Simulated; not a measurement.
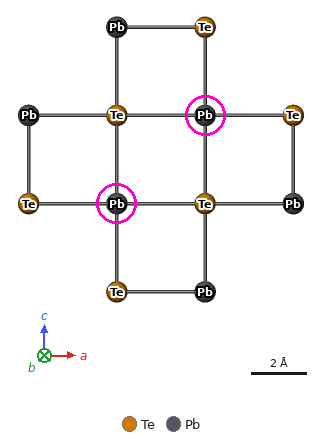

Perfect TePb. The picture is a ball-and-stick view of the atoms within 5.4 Å of one point, in a slice 5.0 Å thick across the line of sight, seen along the b axis.

The calculation used DFT, PBEsol, PAW, plane waves. Settings: plane-wave cutoff 420 eV; k-point mesh 1 × 1 × 1; mesh shifted by (0.25, 0.25, 0.25); no spin polarisation. Fermi-Dirac smearing of 0.01 eV. The axes drawn are those of the host's conventional cell.

A tellurium atom is replaced by lead and a lead atom is replaced by tellurium, the two sites 5.6 Å apart at the ringed places, in charge state 0. The supercell has 64 sites, and the atoms are relaxed at the host's cell.

How do the neighbours respond?

In the host the Te atom has 6 Pb at 3.22 Å; the Pb atom ends with 6 Pb at 3.07 to 3.21 Å. In the host the Pb atom has 6 Te at 3.22 Å; the Te atom ends with 6 Te at 2.96 to 3.37 Å. Of the host's atoms, a lead atom moves furthest from its site, by 0.22 Å. The Pb atom itself moves 0.05 Å from where it was put. The Te atom itself moves 0.34 Å from where it was put.

The relaxed defect, seen from the same direction:

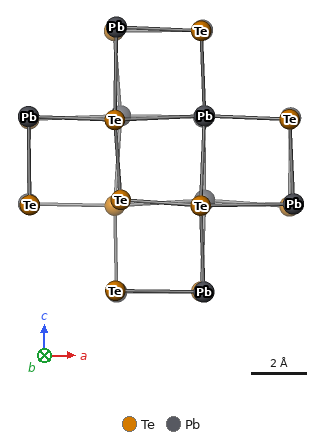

The PBEsol relaxation behind this (64 atoms in its input) took 25 s of wall time on one NVIDIA H100 GPU, with 4 threads of AMD EPYC 7R13. Launch command: `dft run in.yaml --threads 4 --pin off --max-ram 61750MiB --runs-dir r --events-out ev --progress --plain --backend cuda --devices 0, --max-vram 37GiB`. The machine was shared with other jobs. The program was a development build.
